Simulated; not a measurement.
Zr3O: single-point calculation

System: Zr3O (Immm, 4 atoms in the cell).
Method: DFT, PBE, plane waves, norm-conserving potentials.

The structure was made by a generator, so it may or may not be a known phase.

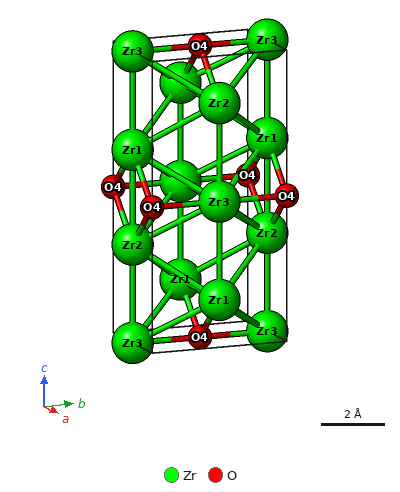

*The structure as given in the input (ball-and-stick view of the cell 2 times as large as that of the calculation, set on its symmetry axes, seen slightly off an axis; atoms are numbered from 1 in the order of the input).*

Near neighbours in the crystal (not all of them lie inside the picture): Zr has 2 O at 2.25 to 2.31 Å and 12 Zr at 3.09 to 3.29 Å; O has 6 Zr at 2.25 to 2.31 Å.

**Outcome**

| quantity | value |
| --- | --- |
| outcome | refused by the program |
| space group (tolerance 0.01 Å) | Immm (71) |
| hardware | 1 thread of Arm Neoverse V2, 24 GiB of memory available, shared host |

**What went wrong**

Settings chosen away from the usual ones: scf.occupations.method set to fermi_dirac (from gaussian); scf.occupations.width set to 0.01 (from 0.1); magnetization set to {"spin_polarized": true}; hamiltonian.pseudopotentials set to {"kind": "nc"}; basis.ecutwfc removed. The program refused the input: “memory limit exceeded: the `cold-start seed` phase needs 5.85 GiB against the run's memory maximum of 2.50 GiB; largest carriers: wavefunctions 5.17 GiB, plane-wave basis 0.36 GiB, unmodelled-tail allowance 0.28 GiB, ion tables 0.02 GiB, trial-orbital tables 0.00 GiB …”

**Input**
```yaml
crystal:
  lattice:
    - [-1.6429474015, 2.3137954239, 4.7496718751]
    - [1.6429474015, -2.3137954239, 4.7496718751]
    - [1.6429474015, 2.3137954239, -4.7496718751]
  atoms:
    - { symbol: Zr, position: [0.6625141413, 0.1625141413, 0.5] }
    - { symbol: Zr, position: [0.3374858587, 0.8374858587, 0.5] }
    - { symbol: Zr, position: [0.0, 0.5, 0.5] }
    - { symbol: O, position: [0.5, 0.5, 0.0] }
kpoints:
  mp_grid: { grid: [18, 18, 18] }
hamiltonian:
  xc: pbe
  pseudopotentials: { kind: nc }
scf:
  occupations: { method: fermi_dirac, width: 0.01 }
output:
  forces: true
  eigenvalues: true
  stress: true
magnetization:
  spin_polarized: true
```

Launched with:
```bash
dft run input.yaml --threads 1 --pin off --max-ram 2560MiB --backend cpu --events-out ev --progress --plain --runs-dir out
```

**Log**
```
basis.fft_grid_basis auto: the FFT boxes are laid along the combinations [[1, 0, 1], [0, 1, 1], [0, 0, 1]] of the cell's own vectors, 4.628, 3.286 and 5.533 Å long. The dense box has 54×40×64 points. Along the cell's own vectors, as sized, it would have 64×64×64, 1.90 times as many. Of the 8 symmetry operations that the crystal satisfies within crystal.symmetry.tolerance (time reversal apart; of a slab, those that keep its plane) the dense box along the cell's own vectors carries 8, and the one as laid loses 6 of those. basis.fft_grid_basis: typed keeps the cell's own vectors: state it where this run's energies or levels are differenced outside the engine with another run's, or held beside a run that keeps those vectors.
band count auto-derived: 28 (N_el = 42.0; filled up to band 21; 26 by the electrons, moments and atoms)
Engine: dft, aarch64-unknown-linux-gnu
Pseudopotentials: kind: nc
Pseudopotential: Zr, nc, valence charge 12, recommended cutoff 897.975746 eV (normal), Zr.nc.paw
Pseudopotential: O, nc, valence charge 6, recommended cutoff 1240 eV (normal), O.nc.paw
Functional definition: PBE
  parameter kappa = 0.804
  parameter beta = 0.06672455060314922
  exchange = pbe_x(kappa = kappa, mu = beta*pi^2/3)
  correlation = pbe_c(beta = beta)
name one with --spill-dir DIR, on a local disk that has 3.77 GiB free on top of a fifth of its size, which is kept free (a 1 TiB disk: 208.57 GiB free)
with nothing else changed it takes a maximum of at least 5.85 GiB, with nothing to spare, and 6.43 GiB leaves up to a tenth: --max-ram 6.43GiB where that set the maximum, else more of the term that did, and with no share typed, where 6.43 GiB is over 0.88 of the host's memory or its container's limit, a share of 0.88 or more that holds the maximum too (--max-ram-frac F), where one does; The budget is ten elevenths of this run's memory maximum, which was set by `override`, `--max-ram`. Only more of that lifts it, as far as the next of its terms, where there is one: `probe`, the memory found free on the host or within its container's limit (plus what this process already holds); `hard-limit-fraction`, `--max-ram-frac`'s share of the host's memory or its container's limit, at most the whole. Or run on fewer --threads (every phase holds memory for each worker), or reduce the deck (k-points, bands, cutoff, basis.xc_grid; a resume cannot: its deck is fixed); --dry-run prints the memory plan (there is none under scf.eigensolver.kind: dense, nor of a phonons: deck that is refused for the q-mesh of its integrals; under relax.cell it leaves out what runs after the relaxation; the manual's page Python interface lists what else it leaves out, under The engine at run.memory_plan())
```

Time and hardware: the run behind this (4 atoms in its input) lasted 15 s of wall time on one thread of Arm Neoverse V2. The machine was shared, and the program was a development build.
